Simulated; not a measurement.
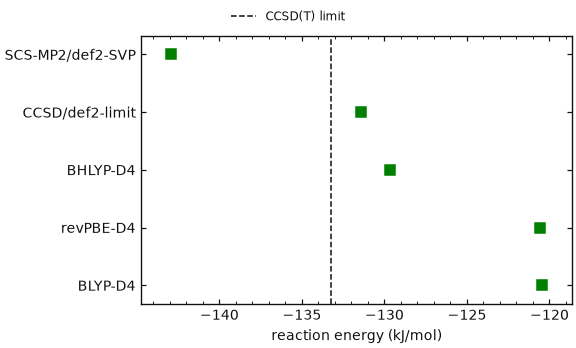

Electronic reaction energy of CH₄AlFS ([F][AlH][CH2]S) + CH₃FS (FCS) → CH₃AlF₂S (FC[S][AlH][F]) + CH₄S (CS) (SMILES in brackets) at several levels (functionals in def2-TZVPP unless a basis is named), isolated molecules at PBE0-D4 triple-zeta geometries, minima by their frequencies, no zero-point or thermal terms. The line is frozen-core CCSD(T) at the basis limit (MP2 extrapolated from triple and quadruple zeta, plus CCSD(T) less MP2 in a smaller set). The distance of SCS-MP2/def2-SVP to the limit includes basis error.

What range do the values span, the line included?

From −142.9 kJ/mol (SCS-MP2/def2-SVP) to −120.4 kJ/mol (BLYP-D4).

Give the values.

| level | kJ/mol | less CCSD(T) limit |
| --- | --- | --- |
| SCS-MP2/def2-SVP | −142.9 | −9.7 |
| CCSD/def2-limit | −131.4 | 1.8 |
| BHLYP-D4 | −129.6 | 3.6 |
| revPBE-D4 | −120.6 | 12.7 |
| BLYP-D4 | −120.4 | 12.8 |
| CCSD(T) limit | −133.2 | 0.0 |

Known limits of this run: one conformer of each flexible molecule.
